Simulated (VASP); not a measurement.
# Converging a slab model of Li(100), part 3 of 5

Wanted: the error that each setting leaves in the work function or ionisation potential of Li(100).

VASP 6.6.1, plane waves and PAW; the level of theory is named at each step.

So far. Step 5 (Another mesh, mesh points along a 10, k-mesh 10×10×1): Against the base run its depth below the vacuum changes by -0.00 eV and the energy by +0.1 meV an atom.

## (9) Another vacuum, vacuum width 24

Level of this step: PBEsol; plane waves and PAW (Li) (VASP).

INCAR

```
SYSTEM = Li
PREC = Normal
ENCUT = 350
EDIFF = 1E-06
NELM = 120
ISMEAR = 1
SIGMA = 0.1
LREAL = .FALSE.
ALGO = Normal
GGA = PS
NBANDS = 10
LORBIT = 11
LWAVE = .FALSE.
LCHARG = .FALSE.
KPAR = 4
IDIPOL = 3
LDIPOL = .TRUE.
DIPOL = 0.5 0.5 0.5
LVHAR = .TRUE.
LVACPOTAV = .TRUE.
```

POSCAR

```
Li
1.0
    3.4900000000      0.0000000000      0.0000000000
    0.0000000000      3.4900000000      0.0000000000
    0.0000000000      0.0000000000     34.4700000000
Li
7
Direct
    0.0000000000      0.0000000000      0.3481288077
    0.5000000000      0.5000000000      0.3987525384
    0.0000000000      0.0000000000      0.4493762692
    0.5000000000      0.5000000000      0.5000000000
    0.0000000000      0.0000000000      0.5506237308
    0.5000000000      0.5000000000      0.6012474616
    0.0000000000      0.0000000000      0.6518711923
```

KPOINTS

```
Automatic mesh
0
Gamma
7 7 1
0 0 0
```

Potentials, in the order of the species: Li (PBE family, release 64).

The run is started by

```console
> mpirun -np 4 vasp_std
```

What it wrote:

```text
[... set-up lines as in an earlier step ...]
 entering main loop
       N       E                     dE             d eps       ncg     rms          rms(c)
DAV:   1    -0.249395264540E+01   -0.24940E+01   -0.14146E+03   200   0.279E+02
DAV:   2    -0.137053475429E+02   -0.11211E+02   -0.10758E+02   338   0.439E+01
DAV:   3    -0.141914665436E+02   -0.48612E+00   -0.47447E+00   258   0.903E+00
DAV:   4    -0.142092258449E+02   -0.17759E-01   -0.17746E-01   328   0.213E+00
[...]
DAV:  19    -0.129465110844E+02   -0.17049E-04   -0.14390E-06   220   0.294E-03    0.652E-04
DAV:  20    -0.129465151470E+02   -0.40626E-05   -0.49309E-07   232   0.149E-03    0.109E-04
DAV:  21    -0.129465160125E+02   -0.86547E-06   -0.55200E-08   176   0.633E-04
 [... a notice as in an earlier step ...]

   1 F= -.12946516E+02 E0= -.12948204E+02  d E =0.506483E-02
```

Wall time 4.6 s (4 MPI ranks of Intel Xeon 6975P-C (Granite Rapids), shared host); peak memory 0.75 GiB; 16 s of CPU time.

Parts of OUTCAR (step 9):

```text
  Total       -0.9083290     -0.9083290     -0.5623251      0.0000000      0.0000000      0.0000000
  in kB       -3.4662639     -3.4662639     -2.1458823      0.0000000      0.0000000      0.0000000
  external PRESSURE =      -3.0261367 kB  Pullay stress =       0.0000000 kB

 POSITION                                       TOTAL-FORCE (eV/Angst)
 -----------------------------------------------------------------------------------
      0.00000      0.00000     12.00000         0.000000     -0.000000     -0.024522
      1.74500      1.74500     13.74500        -0.000000      0.000000      0.114049
      0.00000      0.00000     15.49000         0.000000      0.000000      0.006048
      1.74500      1.74500     17.23500         0.000000      0.000000      0.000000
      0.00000      0.00000     18.98000        -0.000000      0.000000     -0.006048
      1.74500      1.74500     20.72500         0.000000     -0.000000     -0.114049
      0.00000      0.00000     22.47000        -0.000000      0.000000      0.024522
 -----------------------------------------------------------------------------------
    total drift:                                0.000000      0.000000      0.000000

  FREE ENERGIE OF THE ION-ELECTRON SYSTEM (eV)
  ---------------------------------------------------
  free  energy   TOTEN  =       -12.9465160125 eV

  energy  without entropy=      -12.9515808393  energy(sigma->0) =      -12.94820429

[... 1 part as in an earlier step ...]

[... 2 further parts left out ...]
[key lines of the parts left out:]
E-fermi :  -1.7570
```

Against the base run its depth below the vacuum changes by +0.00 eV and the energy by -0.0 meV an atom.

## (10) The series together

Times are for 4 MPI ranks of Intel Xeon 6975P-C (Granite Rapids), shared host. The series side by side:

```csv
no.,vacuum width,electronic cycles,free energy (TOTEN) (eV),pressure (GPa),time,memory (GiB)
1,5,14,-13.02,-0.7537,1.8 s,0.52
2,8,17,-12.95,-0.5713,2.4 s,0.57
3,24,21,-12.95,-0.3026,4.6 s,0.75
```

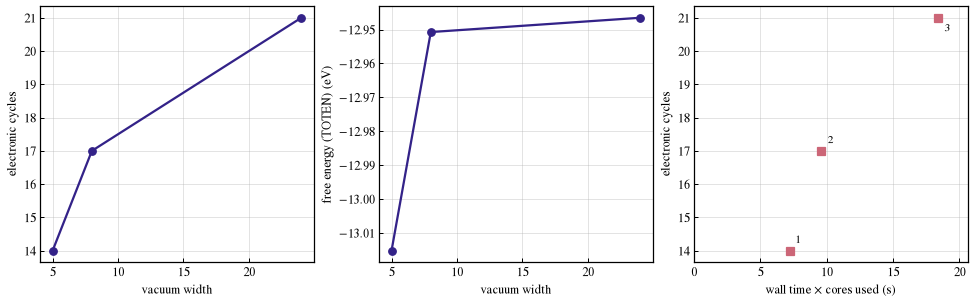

The series as plots; the last panel sets the first result against cost, with the runs numbered as in the table.

## (11) A lower cutoff, ENCUT 210

A lower cutoff is cheaper, and the test is whether a potential difference survives it better than the total energy.

INCAR: that of step 9 with these lines changed.

```diff
@@ -2,3 +2,3 @@
 PREC = Normal
-ENCUT = 350
+ENCUT = 210
 EDIFF = 1E-06
```

POSCAR

```
Li
1.0
    3.4900000000      0.0000000000      0.0000000000
    0.0000000000      3.4900000000      0.0000000000
    0.0000000000      0.0000000000     28.4700000000
Li
7
Direct
    0.0000000000      0.0000000000      0.3161222339
    0.5000000000      0.5000000000      0.3774148226
    0.0000000000      0.0000000000      0.4387074113
    0.5000000000      0.5000000000      0.5000000000
    0.0000000000      0.0000000000      0.5612925887
    0.5000000000      0.5000000000      0.6225851774
    0.0000000000      0.0000000000      0.6838777661
```

KPOINTS is that of step 9.

The run is started by

```console
> mpirun -np 4 vasp_std
```

What it wrote:

```text
[... set-up lines as in an earlier step ...]
 entering main loop
       N       E                     dE             d eps       ncg     rms          rms(c)
DAV:   1    -0.652549173810E+01   -0.65255E+01   -0.11117E+03   200   0.186E+02
DAV:   2    -0.138229987535E+02   -0.72975E+01   -0.70374E+01   312   0.331E+01
DAV:   3    -0.141910355451E+02   -0.36804E+00   -0.36094E+00   264   0.748E+00
DAV:   4    -0.142034536580E+02   -0.12418E-01   -0.12411E-01   286   0.172E+00
[...]
DAV:  20    -0.129407587032E+02   -0.69054E-05   -0.11364E-06   208   0.186E-03    0.175E-04
DAV:  21    -0.129407602261E+02   -0.15229E-05   -0.79355E-08   206   0.679E-04    0.112E-04
DAV:  22    -0.129407606919E+02   -0.46578E-06   -0.46590E-08   170   0.352E-04
 [... a notice as in an earlier step ...]

   1 F= -.12940761E+02 E0= -.12942447E+02  d E =0.505905E-02
```

It took 2.2 s on 4 MPI ranks; peak memory 0.52 GiB; 6.7 s of CPU time.

Parts of OUTCAR (step 11):

```text
  Total       -0.9230159     -0.9230159     -0.5781818      0.0000000      0.0000000      0.0000000
  in kB       -4.2646306     -4.2646306     -2.6713864      0.0000000      0.0000000      0.0000000
  external PRESSURE =      -3.7335492 kB  Pullay stress =       0.0000000 kB

 POSITION                                       TOTAL-FORCE (eV/Angst)
 -----------------------------------------------------------------------------------
      0.00000      0.00000      9.00000         0.000000     -0.000000     -0.025856
      1.74500      1.74500     10.74500         0.000000     -0.000000      0.113853
      0.00000      0.00000     12.49000        -0.000000     -0.000000      0.005567
      1.74500      1.74500     14.23500         0.000000     -0.000000      0.000000
      0.00000      0.00000     15.98000         0.000000     -0.000000     -0.005567
      1.74500      1.74500     17.72500         0.000000     -0.000000     -0.113853
      0.00000      0.00000     19.47000         0.000000      0.000000      0.025856
 -----------------------------------------------------------------------------------
    total drift:                                0.000000     -0.000000      0.000000

  FREE ENERGIE OF THE ION-ELECTRON SYSTEM (eV)
  ---------------------------------------------------
  free  energy   TOTEN  =       -12.9407606919 eV

  energy  without entropy=      -12.9458197459  energy(sigma->0) =      -12.94244704

[... 1 part as in an earlier step ...]

[... 2 further parts left out ...]
[key lines of the parts left out:]
E-fermi :  -1.4868
```

Numbers from this step:

| Property | Result |
| --- | --- |
| electronic cycles | 22 |
| free energy (TOTEN) | -12.94 eV |
| energy at zero smearing | -12.94 eV |
| Fermi energy | -1.487 eV |
| vacuum levels | 1.549, 1.549 eV |

Against the base run its depth below the vacuum changes by +0.00 eV and the energy by +0.8 meV an atom.

## (12) A lower cutoff, ENCUT 280

INCAR: that of step 11 with these lines changed.

```diff
@@ -2,3 +2,3 @@
 PREC = Normal
-ENCUT = 210
+ENCUT = 280
 EDIFF = 1E-06
```

POSCAR is that of step 11.

KPOINTS is that of step 11.

The run is started by

```console
> mpirun -np 4 vasp_std
```

What it wrote:

```text
[... set-up lines as in an earlier step ...]
 entering main loop
       N       E                     dE             d eps       ncg     rms          rms(c)
DAV:   1    -0.515585528146E+01   -0.51559E+01   -0.12825E+03   200   0.240E+02
DAV:   2    -0.137329205466E+02   -0.85771E+01   -0.82406E+01   308   0.359E+01
DAV:   3    -0.141940390009E+02   -0.46112E+00   -0.45355E+00   250   0.891E+00
DAV:   4    -0.142095402894E+02   -0.15501E-01   -0.15489E-01   312   0.192E+00
[...]
DAV:  20    -0.129462917311E+02   -0.68417E-05   -0.14529E-06   206   0.221E-03    0.213E-04
DAV:  21    -0.129462934385E+02   -0.17074E-05   -0.12747E-07   210   0.807E-04    0.118E-04
DAV:  22    -0.129462936787E+02   -0.24026E-06   -0.33310E-08   170   0.350E-04
 [... a notice as in an earlier step ...]

   1 F= -.12946294E+02 E0= -.12947982E+02  d E =0.506471E-02
```

It took 3 s on 4 MPI ranks; peak memory 0.59 GiB; 10 s of CPU time.

From OUTCAR (step 12):

```text
  Total       -0.9080816     -0.9080816     -0.5624051      0.0000000      0.0000000     -0.0000000
  in kB       -4.1956296     -4.1956296     -2.5984928      0.0000000      0.0000000     -0.0000000
  external PRESSURE =      -3.6632507 kB  Pullay stress =       0.0000000 kB

 POSITION                                       TOTAL-FORCE (eV/Angst)
 -----------------------------------------------------------------------------------
      0.00000      0.00000      9.00000        -0.000000     -0.000000     -0.024569
      1.74500      1.74500     10.74500        -0.000000      0.000000      0.114037
      0.00000      0.00000     12.49000        -0.000000     -0.000000      0.005991
      1.74500      1.74500     14.23500        -0.000000     -0.000000      0.000000
      0.00000      0.00000     15.98000         0.000000     -0.000000     -0.005991
      1.74500      1.74500     17.72500         0.000000      0.000000     -0.114037
      0.00000      0.00000     19.47000        -0.000000      0.000000      0.024569
 -----------------------------------------------------------------------------------
    total drift:                               -0.000000      0.000000      0.000000

  FREE ENERGIE OF THE ION-ELECTRON SYSTEM (eV)
  ---------------------------------------------------
  free  energy   TOTEN  =       -12.9462936787 eV

  energy  without entropy=      -12.9513583897  energy(sigma->0) =      -12.94798192

[... 1 part as in an earlier step ...]

[... 2 further parts left out ...]
[key lines of the parts left out:]
E-fermi :  -1.4876
```

This step gave:

| Property | Result |
| --- | --- |
| free energy (TOTEN) | -12.95 eV |
| energy at zero smearing | -12.95 eV |
| Fermi energy | -1.488 eV |
| vacuum levels | 1.548, 1.548 eV |

Against the base run its depth below the vacuum changes by +0.00 eV and the energy by +0.0 meV an atom.

## (13) Another smearing width, SIGMA 0.02

The width trades sharpness at the Fermi level against the mesh needed.

INCAR: that of step 12 with these lines changed.

```diff
@@ -2,3 +2,3 @@
 PREC = Normal
-ENCUT = 280
+ENCUT = 350
 EDIFF = 1E-06
@@ -6,3 +6,3 @@
 ISMEAR = 1
-SIGMA = 0.1
+SIGMA = 0.02
 LREAL = .FALSE.
```

POSCAR is that of step 12.

KPOINTS is that of step 12.

The run is started by

```console
> mpirun -np 4 vasp_std
```

What it wrote:

```text
[... set-up lines as in an earlier step ...]
 entering main loop
       N       E                     dE             d eps       ncg     rms          rms(c)
DAV:   1    -0.556815365894E+01   -0.55682E+01   -0.13390E+03   200   0.274E+02
DAV:   2    -0.138428855514E+02   -0.82747E+01   -0.81212E+01   324   0.370E+01
DAV:   3    -0.141900647521E+02   -0.34718E+00   -0.30998E+00   244   0.744E+00
DAV:   4    -0.142028391427E+02   -0.12774E-01   -0.12763E-01   322   0.178E+00
[...]
DAV:  21    -0.129469360701E+02   -0.66527E-05   -0.80185E-07   202   0.168E-03    0.159E-04
DAV:  22    -0.129469376617E+02   -0.15916E-05   -0.13203E-07   210   0.839E-04    0.100E-04
DAV:  23    -0.129469378191E+02   -0.15737E-06   -0.19189E-08   172   0.303E-04
 [... a notice as in an earlier step ...]

   1 F= -.12946938E+02 E0= -.12946795E+02  d E =-.429718E-03
```

The job ended after 4.2 s (4 MPI ranks; peak memory 0.69 GiB).

Parts of OUTCAR (step 13):

```text
  Total       -0.8976577     -0.8976577     -0.5728600      0.0000000      0.0000000      0.0000000
  in kB       -4.1474677     -4.1474677     -2.6467977      0.0000000      0.0000000      0.0000000
  external PRESSURE =      -3.6472444 kB  Pullay stress =       0.0000000 kB

 POSITION                                       TOTAL-FORCE (eV/Angst)
 -----------------------------------------------------------------------------------
      0.00000      0.00000      9.00000         0.000000      0.000000     -0.021004
      1.74500      1.74500     10.74500        -0.000000      0.000000      0.112765
      0.00000      0.00000     12.49000         0.000000     -0.000000      0.001090
      1.74500      1.74500     14.23500         0.000000      0.000000      0.000000
      0.00000      0.00000     15.98000         0.000000      0.000000     -0.001090
      1.74500      1.74500     17.72500         0.000000      0.000000     -0.112765
      0.00000      0.00000     19.47000         0.000000     -0.000000      0.021004
 -----------------------------------------------------------------------------------
    total drift:                                0.000000     -0.000000     -0.000000

  FREE ENERGIE OF THE ION-ELECTRON SYSTEM (eV)
  ---------------------------------------------------
  free  energy   TOTEN  =       -12.9469378191 eV

  energy  without entropy=      -12.9465081013  energy(sigma->0) =      -12.94679458

[... 2 parts as in an earlier step ...]

[... 1 further part left out ...]
[key lines of the parts left out:]
E-fermi :  -1.4765
```

Numbers from this step:

- electronic cycles: 23
- Fermi energy: -1.476 eV
- vacuum levels: 1.538, 1.538 eV
- work functions of the upper and lower face: 3.014, 3.014 eV
- highest filled level below the vacuum: 3.014 eV

Against the base run its depth below the vacuum changes by -0.02 eV and the energy by +0.2 meV an atom.

## (14) Another smearing width, SIGMA 0.4

INCAR: that of step 13 with these lines changed.

```diff
@@ -6,3 +6,3 @@
 ISMEAR = 1
-SIGMA = 0.02
+SIGMA = 0.4
 LREAL = .FALSE.
```

POSCAR is that of step 13.

KPOINTS is that of step 13.

The run is started by

```console
> mpirun -np 4 vasp_std
```

What it wrote:

```text
[... set-up lines as in an earlier step ...]
 entering main loop
       N       E                     dE             d eps       ncg     rms          rms(c)
DAV:   1    -0.558228155199E+01   -0.55823E+01   -0.13390E+03   200   0.274E+02
DAV:   2    -0.138579205797E+02   -0.82756E+01   -0.81018E+01   324   0.372E+01
DAV:   3    -0.142120716030E+02   -0.35415E+00   -0.34170E+00   244   0.757E+00
DAV:   4    -0.142246669163E+02   -0.12595E-01   -0.12588E-01   322   0.177E+00
[...]
DAV:  20    -0.129355805229E+02   -0.54248E-05   -0.55140E-07   222   0.133E-03    0.274E-04
DAV:  21    -0.129355821826E+02   -0.16597E-05   -0.21055E-07   202   0.816E-04    0.703E-05
DAV:  22    -0.129355822123E+02   -0.29683E-07   -0.67330E-09   154   0.248E-04
 [... a notice as in an earlier step ...]

   1 F= -.12935582E+02 E0= -.12935808E+02  d E =0.678479E-03
```

The job ended after 4.2 s (4 MPI ranks; peak memory 0.69 GiB).

OUTCAR, selected parts (step 14):

```text
  Total       -1.0593559     -1.0593559     -0.2337142      0.0000000      0.0000000      0.0000000
  in kB       -4.8945657     -4.8945657     -1.0798350      0.0000000      0.0000000      0.0000000
  external PRESSURE =      -3.6229888 kB  Pullay stress =       0.0000000 kB

 POSITION                                       TOTAL-FORCE (eV/Angst)
 -----------------------------------------------------------------------------------
      0.00000      0.00000      9.00000         0.000000      0.000000     -0.037128
      1.74500      1.74500     10.74500         0.000000      0.000000      0.091777
      0.00000      0.00000     12.49000         0.000000     -0.000000     -0.005694
      1.74500      1.74500     14.23500         0.000000      0.000000      0.000000
      0.00000      0.00000     15.98000        -0.000000     -0.000000      0.005694
      1.74500      1.74500     17.72500        -0.000000      0.000000     -0.091777
      0.00000      0.00000     19.47000        -0.000000      0.000000      0.037128
 -----------------------------------------------------------------------------------
    total drift:                                0.000000     -0.000000     -0.000000

  FREE ENERGIE OF THE ION-ELECTRON SYSTEM (eV)
  ---------------------------------------------------
  free  energy   TOTEN  =       -12.9355822123 eV

  energy  without entropy=      -12.9362606908  energy(sigma->0) =      -12.93580837

[... 2 parts as in an earlier step ...]

[... 1 further part left out ...]
[key lines of the parts left out:]
E-fermi :  -1.5052
```

Numbers from this step:

```yaml
electronic_cycles: 22
free_energy_toten: -12.94 eV
energy_at_zero_smearing: -12.94 eV
fermi_energy: -1.505 eV
vacuum_levels: 1.542, 1.542 eV
work_functions_of_the_upper_and_lower_face: 3.047, 3.047 eV
highest_filled_level_below_the_vacuum: 3.047 eV
```

Against the base run its depth below the vacuum changes by +0.01 eV and the energy by +1.8 meV an atom.

## (15) All levels side by side

Times are for 4 MPI ranks of Intel Xeon 6975P-C (Granite Rapids), shared host. Results by setting:

```csv
no.,run,electronic cycles,cutoff used less the lowest (eV),pressure (GPa),highest filled level below the vacuum (eV),time,memory (GiB)
1,base run,22,140,-0.3664,3.036,4.2 s,0.69
2,series over the cutoff,22,0,-0.3734,3.036,2.2 s,0.52
3,series over the cutoff,22,70,-0.3663,3.036,3 s,0.59
4,series over the smearing,23,140,-0.3647,3.014,4.2 s,0.69
5,series over the smearing,22,140,-0.3623,3.047,4.2 s,0.69
```

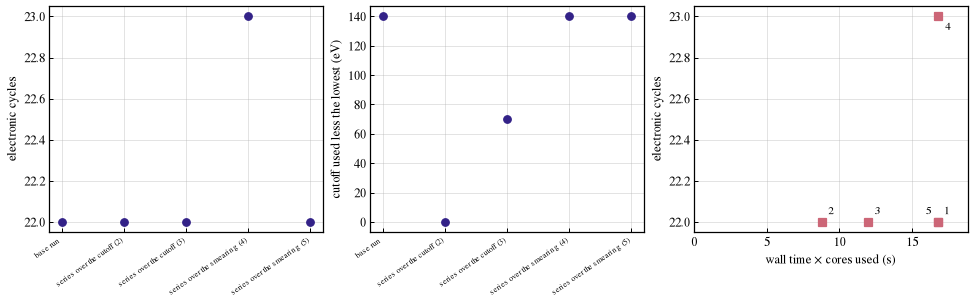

The series as plots; the last panel sets the first result against cost, with the runs numbered as in the table.

(Part 3 of 5 ends here.)

[Lines on the potential files, build, host, timing and source positions are cut from VASP's logs without a mark.]

[Logs are printed without paths, hosts, clocks, repeated set-up lines and the standing remarks that a program may print on its own settings, such as how far it seeks lower states.]

[Hosts, paths, dates, database ids (printed as entryN), source tags and the programs' standing remarks are cut or masked in the printed files.]

[Runs that stopped without an error message from VASP are left out.]

[In band tables of VASP the shares of atoms and orbitals are scaled to a sum of 1 inside the atoms' spheres.]
